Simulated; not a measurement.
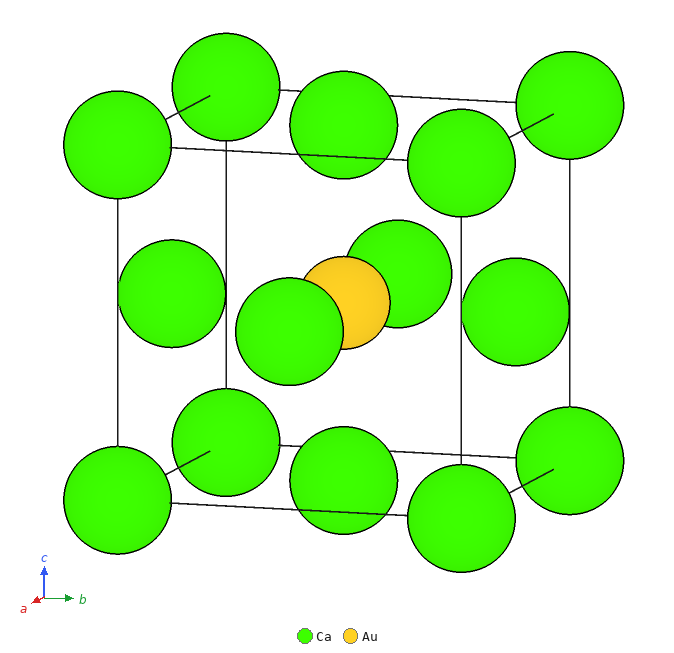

Structure drawing (spheres-only), viewed slightly off an axis. The conventional unit cell is drawn as a box.

Ca₄Au, space group Pm-3m (No. 221), a = 5.804 Å, b = 5.804 Å, c = 5.804 Å, α = 90.00°, β = 90.00°, γ = 90.00°. Provenance: a random cell made by a generator, so it need not be a real form of the compound. Earlier steps of the study may have refined or changed the cell and positions. An electronic-structure calculation with the program was run on it.

This one geometry was computed with an electronic-structure code (DFT, plane waves, PAW) at three levels of theory: LDA, PBE and PBE with spin-orbit coupling.

Which level gives the highest pressure at this volume, and what does that say about its equilibrium volume?

Answer. Highest: PBE (0.0 GPa) and PBE with spin-orbit coupling (-0.1 GPa), which points to the largest equilibrium volume. Lowest, with the smallest volume: LDA (-2.3 GPa). Levels within 0.5 GPa of each other can't be told apart.

How does the band gap change with the level of theory?

Answer. All levels give a metal.

Collect the results in a table.

Answer.
| level | cutoff (eV) | k-mesh of the run's cell | gap (eV) | pressure (GPa) |
| --- | --- | --- | --- | --- |
| LDA | 420 | 8×8×8 | metal | -2.3 |
| PBE | 420 | 8×8×8 | metal | 0.0 |
| PBE with spin-orbit coupling | 420 | 8×8×8 | metal | -0.1 |

Gaps are taken on the k-mesh, the band path or extra points of each run.

Wall times with 5 atoms in the input: PBE single point, 66 s; LDA single point, 67 s; PBE single point with spin-orbit coupling, 4.1 min. They ran on one thread of Arm Neoverse V2. Launch command: `dft run input.yaml --threads 1 --pin off --max-ram 2560MiB --backend cpu --events-out ev --progress --plain --runs-dir out`. Each time covers all that its run computed. The hosts were shared, and the program was a development build.
